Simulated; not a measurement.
# Run report: C3H7NS, molecular dynamics (part 3 of 4)

Continued. System: C3H7NS. Method: UKS B3LYP-D4/STO-3G. It belongs to a series of runs on one base structure; here: dynamics from the last frame of an earlier run.

Geometry of the input (Å):
```
C  -0.9669  0.4599  0.7722
C  0.3031  0.1575  -0.1286
N  1.3274  0.5815  0.8254
C  0.2599  -1.1270  -1.0353
S  0.1399  0.5615  -1.8737
H  -0.7204  1.3897  1.4922
H  -1.8178  0.7454  0.0621
H  -1.3057  -0.3491  1.2910
H  2.0473  1.2475  0.4967
H  0.7437  1.1796  1.4464
H  -0.9181  -1.6315  -0.9556
H  1.1421  -1.6380  -1.2598
```

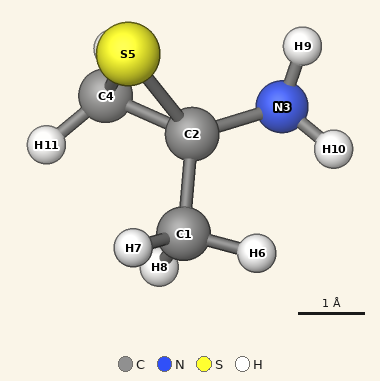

Fig. 1: The geometry at step 71 of the log (ball-and-stick view, seen at a tilt; atoms are numbered from 1 in the order of the input).

```
Total energy: -15370.98568295 eV, -564.8733050202 hartree
Atom 0 at    -0.969715     0.546442     0.827243 Å, force    -0.780117     0.562178    -0.497486 eV/Å
Atom 1 at     0.276826     0.135331    -0.037848 Å, force    -0.161658     1.775950    -0.213367 eV/Å
Atom 2 at     1.500905     0.791166     0.706994 Å, force    -2.163757    -0.826038    -0.517136 eV/Å
Atom 3 at     0.345644    -1.179064    -0.932656 Å, force     0.396784     4.757229     0.709866 eV/Å
Atom 4 at     0.118520     0.498538    -1.855555 Å, force     0.417581    -2.532623     1.082547 eV/Å
Atom 5 at    -1.135061     1.676150     1.007352 Å, force     1.029541    -1.721271    -0.511449 eV/Å
Atom 6 at    -1.895224     0.215293     0.312917 Å, force     0.140783    -0.276093     0.443516 eV/Å
Atom 7 at    -0.840259     0.063711     1.803355 Å, force    -0.408347    -0.087417     0.268537 eV/Å
Atom 8 at     2.242305     0.233662     0.272284 Å, force     2.149390    -0.854383    -0.548145 eV/Å
Atom 9 at     1.575257     1.679687     0.136887 Å, force     0.250295     0.509371     0.154143 eV/Å
Atom 10 at    -0.483167    -1.819365    -0.823078 Å, force    -1.840536    -1.188963    -0.092985 eV/Å
Atom 11 at     1.278155    -1.721494    -0.955482 Å, force     0.970041    -0.117940    -0.278043 eV/Å
Dipole moment:     0.040523    -0.073416    -0.195120 e Å
```

## Trajectory as extended XYZ (Å, eV, eV/Å), 38 of the 265 frames kept, from step=0 to step=264
```
12
Properties=species:S:1:pos:R:3:forces:R:3 step=0 time_fs=0.0 energy=-15369.60100 temperature=366.7
C    -0.9669    0.4599    0.7722   -0.8535   4.9706  -3.0845
C     0.3031    0.1575   -0.1286   -1.3787   0.0288   1.0064
N     1.3274    0.5815    0.8254    1.4524  -0.4973   1.0685
C     0.2599   -1.1270   -1.0353   -6.7426   2.9451   0.8599
S     0.1399    0.5615   -1.8737    0.4144  -0.8950  -0.3982
H    -0.7204    1.3897    1.4922   -1.4278  -2.4378  -1.8186
H    -1.8178    0.7454    0.0621    0.9112  -0.0887   1.1716
H    -1.3057   -0.3491    1.2910   -0.9576  -3.2564   2.5366
H     2.0473    1.2475    0.4967    0.8704   0.1311  -1.2164
H     0.7437    1.1796    1.4464    1.1105   0.1221   0.6003
H    -0.9181   -1.6315   -0.9556    4.7580   0.8904  -0.4423
H     1.1421   -1.6380   -1.2598    1.8434  -1.9130  -0.2833
12
Properties=species:S:1:pos:R:3:forces:R:3 step=7 time_fs=1.8 energy=-15370.27541 temperature=761.7
C    -0.9565    0.4698    0.7760   -2.4576   0.4043  -2.3077
C     0.3084    0.1728   -0.1096   -2.0499  -0.5661  -0.4843
N     1.3222    0.5812    0.8129    1.9068   1.6584   2.8356
C     0.2418   -1.1238   -1.0400   -3.2461   2.5374   0.8690
S     0.1412    0.5538   -1.8754    0.2871  -0.7166  -0.1474
H    -0.7799    1.3227    1.4872   -0.6564  -0.6799  -0.6847
H    -1.7879    0.7295    0.0588    0.4227   0.0752   0.9375
H    -1.3048   -0.4036    1.3034   -0.0155  -0.7748   0.8421
H     2.0601    1.2534    0.4568   -0.0676  -0.4744  -0.5532
H     0.7205    1.1897    1.5036    2.6204  -0.9743  -0.9967
H    -0.8510   -1.6054   -0.9259    3.3207   0.3178  -0.5525
H     1.1643   -1.6542   -1.2771   -0.0646  -0.8070   0.2425
12
Properties=species:S:1:pos:R:3:forces:R:3 step=14 time_fs=3.5 energy=-15370.28295 temperature=811.4
C    -0.9526    0.4805    0.7743   -2.9567  -5.6742  -1.8739
C     0.3094    0.1859   -0.0893   -2.5292  -0.9796  -1.6226
N     1.3220    0.5832    0.8073    3.4555   1.9948   2.4252
C     0.2179   -1.1138   -1.0433    4.6740   3.6342   0.1435
S     0.1424    0.5453   -1.8777    0.1194  -0.5082   0.1341
H    -0.8630    1.2430    1.4663    0.4062   2.4109   1.8948
H    -1.7444    0.7220    0.0764   -0.9438   0.2667  -0.1505
H    -1.3073   -0.4830    1.3388    0.8193   1.9409  -0.9650
H     2.0666    1.2494    0.4033   -0.6073  -0.9048   0.0676
H     0.7720    1.1725    1.5326    1.9899  -0.6021  -0.8608
H    -0.6934   -1.5778   -0.9073   -2.5345  -2.1392   0.0360
H     1.1836   -1.6926   -1.2898   -1.8928   0.5608   0.7716
12
Properties=species:S:1:pos:R:3:forces:R:3 step=21 time_fs=5.2 energy=-15370.07849 temperature=694.4
C    -0.9544    0.4780    0.7684   -2.3850  -5.7373   0.1385
C     0.3059    0.1964   -0.0699   -2.4167  -1.1725  -2.1102
N     1.3294    0.5886    0.8079    4.7178   0.1444  -0.0174
C     0.2045   -1.0953   -1.0463    8.0214   4.5069  -0.1210
S     0.1445    0.5364   -1.8795   -0.0408  -0.2019   0.3106
H    -0.9413    1.2275    1.4962    0.7911   2.0467   1.5511
H    -1.7276    0.7260    0.0902   -1.8002   0.2512  -0.9839
H    -1.2943   -0.5133    1.3497    0.8071   2.4326  -1.4765
H     2.0508    1.2211    0.3532   -0.0878  -0.5858   0.1856
H     0.8826    1.1378    1.5380   -0.0451   0.9406   1.0805
H    -0.6046   -1.6168   -0.8813   -5.8064  -3.7287   0.6594
H     1.1549   -1.7184   -1.2825   -1.7555   1.1038   0.7834
12
Properties=species:S:1:pos:R:3:forces:R:3 step=29 time_fs=7.2 energy=-15370.71528 temperature=1047.5
C    -0.9615    0.4590    0.7623   -2.8874  -0.3215   1.8696
C     0.2971    0.2060   -0.0562   -1.7005  -1.0188  -1.7728
N     1.3494    0.5946    0.8106    3.8059  -1.4017  -1.3133
C     0.2092   -1.0654   -1.0479   -0.6111  -0.4756   2.2051
S     0.1460    0.5257   -1.8814   -0.1234   0.4499   0.1579
H    -0.9987    1.2759    1.5704    1.0141  -0.9148  -1.4014
H    -1.7607    0.7384    0.0790   -0.7595  -0.2697  -0.2078
H    -1.2520   -0.4753    1.3179    0.0283   0.6185  -0.5648
H     2.0277    1.1756    0.2929    0.9809   0.2551  -0.0945
H     1.0095    1.1319    1.5828   -0.9018   1.3948   1.6394
H    -0.6703   -1.7629   -0.8318    0.5637   1.3811  -0.7497
H     1.0690   -1.7151   -1.2491    0.5909   0.3026   0.2323
12
Properties=species:S:1:pos:R:3:forces:R:3 step=36 time_fs=9.0 energy=-15370.08997 temperature=661.7
C    -0.9752    0.4409    0.7605   -2.7302   4.7107   0.1450
C     0.2871    0.2120   -0.0496   -1.1046  -0.5908  -1.1929
N     1.3740    0.5974    0.8110    2.2282  -0.4200   0.2915
C     0.2142   -1.0371   -1.0435   -4.2346  -2.1936   3.2749
S     0.1457    0.5162   -1.8835   -0.1442   1.0898  -0.1163
H    -1.0174    1.2961    1.6016    0.9876  -1.8853  -2.3456
H    -1.8109    0.7374    0.0655    0.4408  -0.6963   0.6834
H    -1.2158   -0.4220    1.2723   -1.1034  -2.9198   1.5233
H     2.0384    1.1405    0.2343    0.9984   0.4507   0.1494
H     1.0906    1.1624    1.6638   -0.1699  -0.1304  -1.0356
H    -0.7300   -1.8575   -0.8061    2.3771   3.3572  -1.1856
H     1.0093   -1.7040   -1.2109    2.4547  -0.7722  -0.1917
12
Properties=species:S:1:pos:R:3:forces:R:3 step=43 time_fs=10.8 energy=-15370.19988 temperature=720.9
C    -0.9953    0.4330    0.7609   -2.3910   4.3092  -0.7141
C     0.2751    0.2167   -0.0446   -0.5739  -0.0598  -0.6093
N     1.4028    0.5998    0.8134    1.7483   0.2628   0.3437
C     0.2085   -1.0139   -1.0325   -3.2521  -3.8402   3.1530
S     0.1454    0.5081   -1.8860   -0.1671   1.6759  -0.3387
H    -1.0066    1.2651    1.5671    0.7292  -1.1952  -1.5809
H    -1.8525    0.7140    0.0683    0.8200  -0.7221   0.8692
H    -1.2071   -0.4385    1.2653   -1.1208  -3.0226   1.6656
H     2.0709    1.1193    0.1773    0.2615   0.0898   0.9167
H     1.1684    1.1901    1.7206   -0.0145  -0.8543  -2.5491
H    -0.7222   -1.8530   -0.8108    2.2099   3.4486  -1.0931
H     1.0162   -1.7036   -1.1780    1.7505  -0.0922  -0.0630
12
Properties=species:S:1:pos:R:3:forces:R:3 step=50 time_fs=12.5 energy=-15370.91609 temperature=1148.6
C    -1.0219    0.4360    0.7613   -1.6224  -2.1872  -0.5197
C     0.2610    0.2205   -0.0394   -0.0558   0.3873  -0.2543
N     1.4343    0.6021    0.8158    1.3548  -0.2654  -1.1530
C     0.1936   -0.9993   -1.0163    0.6721  -4.1633   2.3136
S     0.1442    0.5015   -1.8897   -0.1461   2.0461  -0.3478
H    -0.9724    1.2084    1.4906    0.3863   1.2946   0.9892
H    -1.8747    0.6609    0.0933    0.1068  -0.2253   0.1887
H    -1.2249   -0.5281    1.2966   -0.2111   0.7444  -0.1953
H     2.1092    1.1038    0.1467   -0.2658  -0.1869   1.2920
H     1.2447    1.1936    1.7086   -0.3657  -0.4184  -1.9483
H    -0.6577   -1.7516   -0.8438    0.3688   1.7165  -0.5869
H     1.0730   -1.7016   -1.1451   -0.2219   1.2574   0.2218
12
Properties=species:S:1:pos:R:3:forces:R:3 step=57 time_fs=14.2 energy=-15370.54653 temperature=906.6
C    -1.0527    0.4357    0.7613   -0.1493  -5.8632  -0.2095
C     0.2462    0.2246   -0.0343    0.4320   0.5995  -0.2227
N     1.4673    0.6027    0.8140    0.4067  -2.0855  -3.1749
C     0.1803   -0.9941   -0.9959    7.2510   0.0974   0.9822
S     0.1427    0.4974   -1.8943   -0.0666   2.0685  -0.0772
H    -0.9276    1.1850    1.4487    0.0913   2.7551   2.4961
H    -1.8970    0.5983    0.1198   -0.8848   0.3965  -0.6434
H    -1.2518   -0.5988    1.3194    0.2736   2.6825  -0.9500
H     2.1425    1.0833    0.1532   -0.0733  -0.0469   0.7147
H     1.3054    1.1858    1.6439   -0.9209   1.0011   0.3727
H    -0.5915   -1.6117   -0.8895   -4.8442  -3.0864   0.3661
H     1.1286   -1.6653   -1.1087   -1.5153   1.4814   0.3458
12
Properties=species:S:1:pos:R:3:forces:R:3 step=64 time_fs=16.0 energy=-15370.80249 temperature=1062.8
C    -1.0849    0.4221    0.7606    1.1880  -2.8282   1.8504
C     0.2336    0.2311   -0.0283    0.7377   0.6549  -0.4976
N     1.5001    0.5975    0.8056   -1.1826  -3.3899  -2.8598
C     0.1845   -0.9898   -0.9730    6.3074   0.6526   0.8287
S     0.1406    0.4963   -1.8987    0.0782   2.0479   0.2032
H    -0.8852    1.2335    1.4691   -0.8708   0.1806   0.2741
H    -1.9432    0.5502    0.1252   -0.7167   0.6995  -0.6232
H    -1.2732   -0.5960    1.3133    0.3291   2.2938  -0.5673
H     2.1749    1.0624    0.1837    0.7114   0.4696  -0.6387
H     1.3372    1.2080    1.5870   -1.1626   1.6836   1.5163
H    -0.6476   -1.5489   -0.9282   -4.0308  -2.9790   0.2659
H     1.1505   -1.5899   -1.0629   -1.3884   0.5145   0.2482
12
Properties=species:S:1:pos:R:3:forces:R:3 step=71 time_fs=17.8 energy=-15370.88621 temperature=1124.6
C    -1.1140    0.4016    0.7631    1.3934   2.1496   1.2708
C     0.2215    0.2399   -0.0238    0.8677   0.6740  -0.7994
N     1.5295    0.5847    0.7915   -2.3722  -2.0191  -0.1135
C     0.2043   -0.9837   -0.9480   -2.5975  -1.0566   0.5988
S     0.1390    0.4973   -1.9030    0.2010   1.9131   0.4548
H    -0.8699    1.2908    1.4983   -1.6267  -1.8761  -1.3678
H    -2.0110    0.5225    0.1111    0.6674   0.6590   0.2446
H    -1.2897   -0.5325    1.2933    0.0213  -0.2675   0.8727
H     2.2246    1.0526    0.2016    0.7429   0.5797  -1.3087
H     1.3414    1.2741    1.5616   -0.6989   0.2269  -0.1327
H    -0.8063   -1.5724   -0.9615    2.4334   0.4994   0.2962
H     1.1309   -1.5031   -1.0144    0.9684  -1.4825  -0.0158
12
Properties=species:S:1:pos:R:3:forces:R:3 step=78 time_fs=19.5 energy=-15370.14971 temperature=651.4
C    -1.1399    0.3865    0.7684    1.4151   5.3028  -0.7125
C     0.2118    0.2485   -0.0203    0.7937   0.6097  -1.0314
N     1.5541    0.5674    0.7772   -1.9251   0.3885   1.1040
C     0.2218   -0.9793   -0.9208   -6.1429  -0.8179  -0.1713
S     0.1382    0.5000   -1.9065    0.2632   1.5177   0.7916
H    -0.9009    1.2964    1.4902   -1.6367  -2.0066  -1.4076
H    -2.0610    0.5174    0.1001    1.5478   0.4267   0.7993
H    -1.3068   -0.4803    1.2981   -0.3780  -2.8215   2.2429
H     2.2942    1.0611    0.1881   -0.7134  -0.2081  -0.6018
H     1.3299    1.3453    1.5360   -0.0776  -1.2586  -1.5002
H    -0.8983   -1.5949   -0.9854    4.4640   1.3311   0.6207
H     1.1346   -1.4601   -0.9695    2.3898  -2.4639  -0.1337
12
Properties=species:S:1:pos:R:3:forces:R:3 step=86 time_fs=21.5 energy=-15370.63716 temperature=966.4
C    -1.1674    0.3837    0.7730    1.3417   1.3574  -0.3272
C     0.2052    0.2604   -0.0213    0.5584   0.2916  -0.9589
N     1.5767    0.5480    0.7631   -1.4534   1.7050   0.8516
C     0.2250   -0.9787   -0.8914   -2.4536  -2.0474  -1.0739
S     0.1384    0.5051   -1.9083    0.2772   1.0100   1.1048
H    -0.9903    1.2400    1.4416   -0.8876   0.1761   0.1669
H    -2.0649    0.5230    0.1120    0.9643   0.1751   0.3462
H    -1.3424   -0.4974    1.3814    0.0810  -0.6274   0.4028
H     2.3498    1.0652    0.1578   -1.8179  -0.8956  -0.0071
H     1.3100    1.3893    1.4563    0.3251  -1.5440  -1.2981
H    -0.8508   -1.5830   -0.9901    3.8438   1.0409   0.7979
H     1.2107   -1.4897   -0.9248   -0.7790  -0.6415  -0.0050
12
Properties=species:S:1:pos:R:3:forces:R:3 step=93 time_fs=23.2 energy=-15370.74283 temperature=1015.7
C    -1.1875    0.3848    0.7757    2.1044  -3.2576   0.6866
C     0.2012    0.2710   -0.0249    0.5045  -0.1305  -0.6270
N     1.5934    0.5343    0.7520   -1.7800   1.0627  -0.0147
C     0.2223   -0.9816   -0.8692    3.3733  -0.7417  -1.2150
S     0.1389    0.5115   -1.9072    0.2641   0.5071   1.3375
H    -1.0940    1.1985    1.4078   -0.1158   2.6916   2.0056
H    -2.0330    0.5317    0.1265   -0.6202  -0.0384  -0.8266
H    -1.3717   -0.5379    1.4757    0.4959   1.6596  -1.7084
H     2.3518    1.0423    0.1289   -1.6212  -0.8966  -0.1325
H     1.2965    1.3845    1.3505    0.2992  -0.4433  -0.0040
H    -0.6925   -1.5431   -0.9718   -0.3814  -1.1214   0.4878
H     1.2576   -1.5401   -0.8871   -2.5228   0.7086   0.0107
12
Properties=species:S:1:pos:R:3:forces:R:3 step=100 time_fs=25.0 energy=-15370.30516 temperature=704.1
C    -1.2020    0.3789    0.7805    2.6625  -1.9680   2.3399
C     0.1989    0.2807   -0.0308    0.4172  -0.6039  -0.0741
N     1.6064    0.5233    0.7409   -2.7792  -0.6241  -0.4387
C     0.2277   -0.9854   -0.8507    8.6095   2.9215  -0.9143
S     0.1394    0.5180   -1.9054    0.2516  -0.0660   1.5437
H    -1.2035    1.2296    1.4241    0.2549   1.4286   0.9793
H    -2.0170    0.5445    0.1226   -1.3051  -0.3897  -1.3889
H    -1.3831   -0.5333    1.5239    0.5034   1.8428  -2.2598
H     2.3049    0.9977    0.0936   -0.3548  -0.2954  -0.9522
H     1.2880    1.3686    1.2511    0.0397   1.1824   1.3732
H    -0.5552   -1.5449   -0.9417   -6.1935  -4.5879  -0.1511
H     1.2376   -1.5767   -0.8494   -2.1060   1.1599  -0.0570
12
Properties=species:S:1:pos:R:3:forces:R:3 step=107 time_fs=26.8 energy=-15370.84453 temperature=1030.8
C    -1.2109    0.3697    0.7920    1.3130   2.4364   1.5834
C     0.1980    0.2886   -0.0365    0.1705  -0.9292   0.6180
N     1.6133    0.5125    0.7289   -3.6438  -0.6787   0.0181
C     0.2507   -0.9842   -0.8358    1.3398   0.1001  -1.6484
S     0.1406    0.5244   -1.9025    0.2858  -0.4966   1.6008
H    -1.3024    1.2999    1.4662    0.7493  -1.1395  -0.9590
H    -2.0356    0.5419    0.0837   -0.0278  -0.8449  -0.2258
H    -1.3770   -0.4832    1.5098    0.2186   0.2951  -1.1760
H     2.2494    0.9477    0.0287    0.5593   0.1744  -1.4246
H     1.2798    1.3850    1.1832    0.3242   1.3029   1.4541
H    -0.5673   -1.6578   -0.9143   -1.6654  -0.6724   0.2654
H     1.1684   -1.5895   -0.8146    0.3766   0.4523  -0.1062
12
Properties=species:S:1:pos:R:3:forces:R:3 step=114 time_fs=28.5 energy=-15370.29485 temperature=696.2
C    -1.2175    0.3669    0.8064    0.4070   6.2363  -1.7303
C     0.1988    0.2949   -0.0404   -0.2848  -1.1187   1.2589
N     1.6135    0.5017    0.7157   -3.4672   1.3338  -0.0227
C     0.2782   -0.9827   -0.8251   -5.3816  -1.6127  -2.0264
S     0.1423    0.5301   -1.8987    0.3336  -0.8405   1.5888
H    -1.3786    1.3382    1.4870    1.1282  -2.0880  -1.6492
H    -2.0544    0.5142    0.0383    1.0977  -0.9933   0.9896
H    -1.3624   -0.4263    1.4661   -0.2806  -2.6024   1.2314
H     2.2059    0.9020   -0.0705    0.2670  -0.0225  -0.4528
H     1.2849    1.4339    1.1538    1.0317  -0.1357   0.5134
H    -0.6330   -1.7951   -0.8838    2.0155   2.8409   0.3627
H     1.1157   -1.5920   -0.7844    3.1334  -0.9972  -0.0635
12
Properties=species:S:1:pos:R:3:forces:R:3 step=121 time_fs=30.2 energy=-15370.15829 temperature=607.0
C    -1.2231    0.3798    0.8178    0.3450   4.6803  -2.8373
C     0.1987    0.2990   -0.0418   -0.7267  -1.1274   1.7539
N     1.6075    0.4936    0.7021   -2.4562   2.9945  -1.0053
C     0.2940   -0.9855   -0.8181   -5.0914  -2.9568  -1.8020
S     0.1447    0.5337   -1.8927    0.3306  -1.0540   1.4772
H    -1.4222    1.3150    1.4671    1.1069  -1.2007  -1.0836
H    -2.0457    0.4557    0.0198    1.1109  -0.6782   1.1947
H    -1.3548   -0.4357    1.4532   -0.1854  -2.5010   1.3196
H     2.1710    0.8548   -0.1828   -0.3474  -0.3998   1.2484
H     1.3212    1.4833    1.1414    1.2729  -1.2753  -0.2919
H    -0.6488   -1.8561   -0.8473    2.6823   3.5828   0.1633
H     1.1476   -1.6215   -0.7608    1.9584  -0.0645  -0.1369
12
Properties=species:S:1:pos:R:3:forces:R:3 step=128 time_fs=32.0 energy=-15370.60027 temperature=910.2
C    -1.2268    0.4038    0.8223    1.4200  -2.2680  -2.0480
C     0.1984    0.3009   -0.0385   -1.0406  -1.0051   1.9210
N     1.5967    0.4921    0.6859   -1.5106   2.9174  -1.6730
C     0.2976   -0.9950   -0.8151   -1.5719  -3.4900  -1.1750
S     0.1481    0.5359   -1.8851    0.2756  -1.1884   1.3531
H    -1.4362    1.2592    1.4175    0.4380   1.6748   0.8586
H    -2.0077    0.3726    0.0335    0.1198  -0.1487   0.3335
H    -1.3537   -0.5075    1.4760    0.3620   0.7660  -0.6516
H     2.1351    0.7966   -0.2615   -0.3860  -0.3936   2.0952
H     1.3953    1.4994    1.1294    0.8954  -1.3020  -0.5679
H    -0.5905   -1.8169   -0.8084    1.7918   2.7271  -0.0871
H     1.2377   -1.6535   -0.7370   -0.7935   1.7104  -0.3587
12
Properties=species:S:1:pos:R:3:forces:R:3 step=136 time_fs=34.0 energy=-15370.48786 temperature=834.9
C    -1.2263    0.4246    0.8215    3.0355  -5.9507  -0.7929
C     0.1961    0.3015   -0.0272   -1.1018  -0.9617   1.5221
N     1.5805    0.4965    0.6630   -1.0684   0.9798  -1.4488
C     0.2989   -1.0134   -0.8166    4.7055   1.5317  -0.6273
S     0.1525    0.5372   -1.8758    0.1635  -1.3733   1.3636
H    -1.4380    1.2559    1.3969   -0.1246   2.8578   1.6197
H    -1.9557    0.2775    0.0579   -1.3257   0.2575  -0.9877
H    -1.3392   -0.5622    1.4860    0.5990   2.6004  -1.2912
H     2.0872    0.7207   -0.2810    0.3837  -0.1224   1.3132
H     1.5061    1.4747    1.0915    0.1443   0.1150  -0.0360
H    -0.4704   -1.6900   -0.7694   -3.1602  -2.0058  -0.1243
H     1.3173   -1.6374   -0.7196   -2.2509   2.0717  -0.5104
```

Time and hardware: the B3LYP-D4/STO-3G dynamics run behind this (12 atoms in its input) needed 11 min (wall time) on one thread (processor not recorded). Launch command: `dft run input.yaml --threads 1 --pin off --max-ram 2048MiB --backend cpu --events-out ev --progress --plain --runs-dir out`. The program was a development build.
